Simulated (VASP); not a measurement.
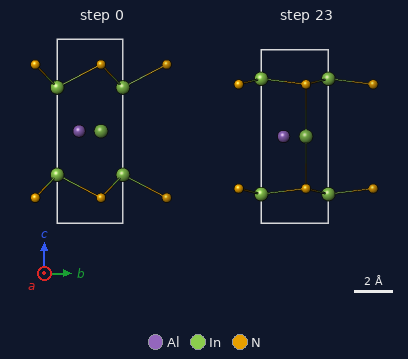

The structure of a crystal of AlIn$_{3}$N$_{2}$ (a generated structure, set up in P-6m2) before (left) and after (right) a relaxation, at one scale.

A ball-and-stick model of the cell of the calculation, seen along the a axis.

The run lets cell and atoms move.

Computed with VASP, Kohn-Sham DFT of a periodic cell, PBE, VASP PAW PBE potentials, recommended.

Input
```
SYSTEM = AlIn3N2
  ALGO = Fast
  EDIFF = 1E-4
  EDIFFG = -0.08
  ENCUT = 520
  GGA = PE
  IBRION = 2
  ISIF = 3
  ISMEAR = 0
  LASPH = .TRUE.
  LCHARG = .FALSE.
  LREAL = .FALSE.
  LWAVE = .FALSE.
  NELM = 60
  NSW = 24
  PREC = Normal
  SIGMA = 0.15
```

Launched with:
```bash
cat potpaw_PBE.64/Al/POTCAR potpaw_PBE.64/In_d/POTCAR potpaw_PBE.64/N/POTCAR > POTCAR
mpirun -np 1 vasp_std > vasp.out
```

Summarise the run.

The relaxation stopped without meeting its thresholds, so the last structure isn't shown to be converged. After 23 geometry steps the energy has fallen by 618 meV per atom. The largest force component goes from 3.1 to 0.61 eV/Å. The pressure goes from 0.38 to −1.04 GPa. The largest moves relative to the cell, 0.87 Å, are those of In atoms. Largest moves by element: In 0.87 Å, N 0.56 Å. Al stays in place. The volume changes by −1.5 %, with a = b 4.009 → 4.098 Å (+2.2 %), c 9.712 → 9.151 Å (−5.8 %). Among the contacts that change: In–In 5.101 → 3.064 Å, In–N 3.519 → 2.752 Å, In–N 2.613 → 2.384 Å, Al–In 2.315 → 2.366 Å. Among the angles between lasting bonds that change: N–In–N 100.2° → 118.5°, In–N–In 100.2° → 118.5°. The space group stays P-6m2 (No. 187).

Limits of the set-up: layers or molecules are held without a dispersion correction, so their spacing is unreliable.

Timing: the PBE cell relaxation behind this (6 atoms in its input) lasted 3.1 min of wall time on one MPI rank of Intel Xeon 6975P-C (Granite Rapids). The host was shared with other jobs.
